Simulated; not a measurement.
SiH4···H2O

The calculation's input:

```
crystal:
  periodic: [false, false, false]
  atoms:
    - { symbol: Si, position_ang: [0.374621, -0.217205, -0.397455] }
    - { symbol: O, position_ang: [-0.489581, -0.147838, 2.353024] }
    - { symbol: H, position_ang: [-1.097749, -0.890871, 2.478004] }
    - { symbol: H, position_ang: [1.0507, -0.335584, -1.728007] }
    - { symbol: H, position_ang: [0.121984, 1.21926, -0.115236] }
    - { symbol: H, position_ang: [-0.890401, -1.002806, -0.4545] }
    - { symbol: H, position_ang: [1.28153, -0.802166, 0.606124] }
    - { symbol: H, position_ang: [0.379295, -0.59219, 2.225947] }
basis:
  gaussian: { orbitals: def2-SVP }
hamiltonian:
  xc: r2scan
relax:
  f_tol: 0.03
  max_steps: 50
output:
  orbitals: {}
```

Command:

```sh
dft run input.yaml --threads 1 --pin off --max-ram 2048MiB --backend cpu --events-out ev --progress --plain --runs-dir out
```

The fields are those of the run's last geometry, not of the input's.

Theory: RKS r2SCAN/def2-SVP.

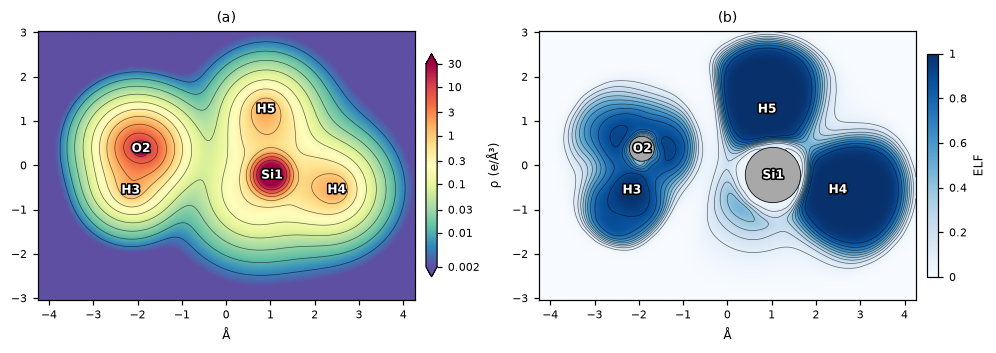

Figure 1. (a) electron density; (b) electron localisation function on the plane of atoms H4, Si1 and H5. Grey discs cover the atomic cores in the ELF map.

Interpret the plot.

Answer. Atoms in the plane: Si, O and H.
Si1···O2 (3.02 Å): the density falls to about 0.08 e/Å³ on the way; the ELF dips to about 0.05 between them.
O–H (0.97 Å): the density is about 3.7 e/Å³ at the midpoint; the ELF climbs to about 1 towards the hydrogen, as it does in any bond to H: an ordinary covalent bond to hydrogen.
Si–H (1.49 Å): ρ at the midpoint is about 0.76 e/Å³; the ELF climbs to about 1 towards the hydrogen.
The ELF also peaks beside O2, away from the bonds: lone-pair regions.

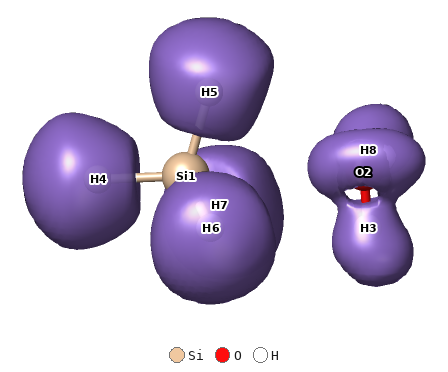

Figure 2. Isosurface of the electron localisation function at 0.8 (purple), seen at a tilt. Only the valence region is drawn (cores and ρ < 0.01 e/Å³ removed).

Describe the localisation domains.

Answer. At this value the surface marks out four regions around hydrogen nuclei and one joined region spread over several atoms (H, O), in which their bonds and any lone pairs are merged.

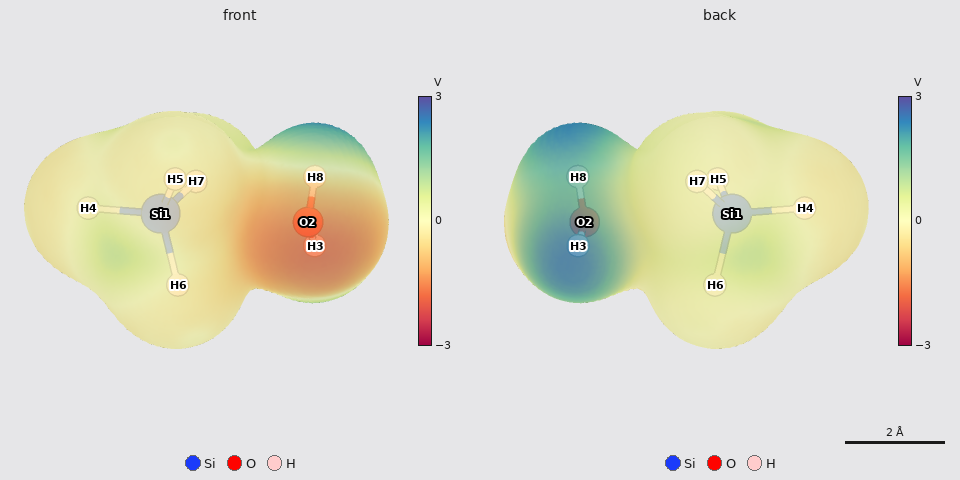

Figure 3. The molecular electrostatic potential painted on the density surface at 0.002 e/bohr³, seen from the front and from behind; the colour scale runs from red (negative) to blue (positive).

Where is the surface potential most negative and most positive?

Answer. The most negative region (about −1.6 V, or −37 kcal/mol for a unit charge) lies over O2, the most positive (about +2.4 V, or +55 kcal/mol for a unit charge) over H3 and H8. O2 is a likely acceptor of a hydrogen bond.

Timing: the r2SCAN/def2-SVP relaxation behind this (8 atoms in its input) needed 54 s of wall time on one thread of Arm Neoverse V1, with a peak memory of 0.12 GiB. The host was shared, so the time is rough. The program was a development build.
